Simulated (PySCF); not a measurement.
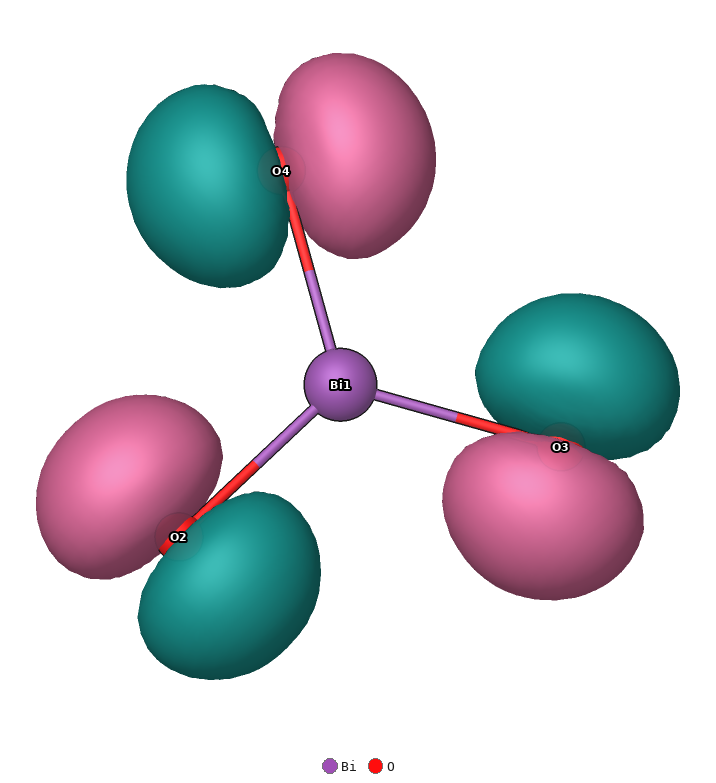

The picture shows: BiO3 (charge −1). The HOMO at ±0.1 Å⁻³ᐟ² (teal and pink are the two phases), seen at a tilt.

Core potentials replace the inner electrons of Bi.

Method: RKS PBE0, Bi def2-SVP with ECP60, O def2-SVP; non-relativistic Hamiltonian with scalar-relativistic core potentials where named; density fitting in PySCF.

```yaml
atoms:
  - { symbol: Bi, position_ang: [0.0000, 0.0000, 0.0000] }
  - { symbol: O, position_ang: [1.9622, 0.0000, 0.0000] }
  - { symbol: O, position_ang: [-0.9811, 1.6993, 0.0000] }
  - { symbol: O, position_ang: [-0.9811, -1.6993, 0.0000] }
```

What is the character of this orbital?

Answer. Its weight (Hirshfeld) is mainly on O2 (about 30 %), O3 (about 30 %) and O4 (about 30 %); it is symmetric in the molecular plane (an in-plane orbital: σ, lone-pair or in-plane π type); largely a combination of lone pairs on O2, O3 and O4. Its energy is −2.17 eV.

Timing: the PySCF run behind this (4 atoms in its input) took 5.5 s (wall time) on 2 threads of Intel Xeon Platinum 8259CL (Skylake/Cascade Lake). The host was shared with other jobs.
